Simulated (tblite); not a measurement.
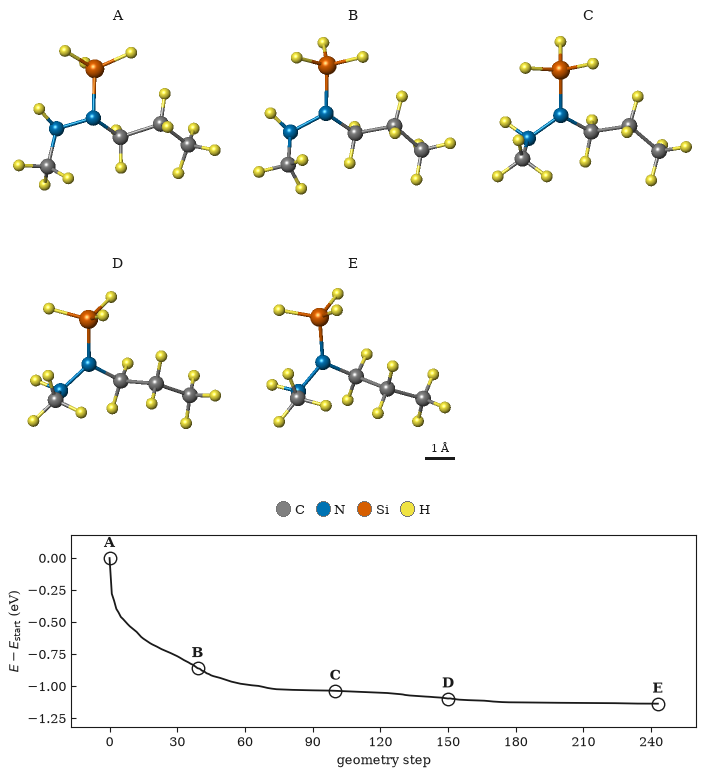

Frames of a relaxation of C₄H₁₄N₂Si, marked on the history of the run. The picture is a ball-and-stick view, seen at a tilt.

The calculation used GFN2-xTB geometry optimisation, gas phase in tblite. 

Question: What happens along the run?

Answer: The largest move after the best rigid fit is that of an H atom, 2.76 Å. By element the largest moves are H 2.76 Å, C 1.10 Å, N 0.94 Å, Si 0.36 Å. Some distances before and after: N–Si 1.783 → 1.723 Å, H–N 1.062 → 1.018 Å, N–N 1.381 → 1.416 Å, C–H 1.121 → 1.089 Å. Among the angles between lasting bonds that change: Si–N–N 105.8° → 122.8°, C–N–Si 110.6° → 122.6°, N–C–H 117.2° → 107.7°. Among other motions, groups turn about C–N by about 45°, C–C by about 35°. After 243 geometry steps the energy has fallen by 1.136 eV. Cost: 1.5 s on 1 thread of Intel(R) Xeon(R) 6975P-C, on a shared host. From step 0 to 39: an H atom moves most (0.96 Å), energy −0.859 eV. From step 39 to 100: an H atom moves most (1.10 Å), energy −0.176 eV. From step 100 to 150: H atoms move most (0.90 Å), energy −0.060 eV. From step 150 to 243: an H atom moves most (0.52 Å), energy −0.040 eV.

```csv
step,"E − E(0), eV"
0,0.0000
1,-0.2789
2,-0.3320
3,-0.3961
4,-0.4248
5,-0.4591
6,-0.4760
7,-0.4959
8,-0.5149
9,-0.5327
10,-0.5468
22,-0.7007
35,-0.8142
47,-0.9255
59,-0.9826
71,-1.0161
84,-1.0296
96,-1.0331
108,-1.0402
120,-1.0488
133,-1.0718
145,-1.0862
157,-1.1067
169,-1.1173
182,-1.1259
194,-1.1281
206,-1.1298
218,-1.1306
231,-1.1343
243,-1.1357
```
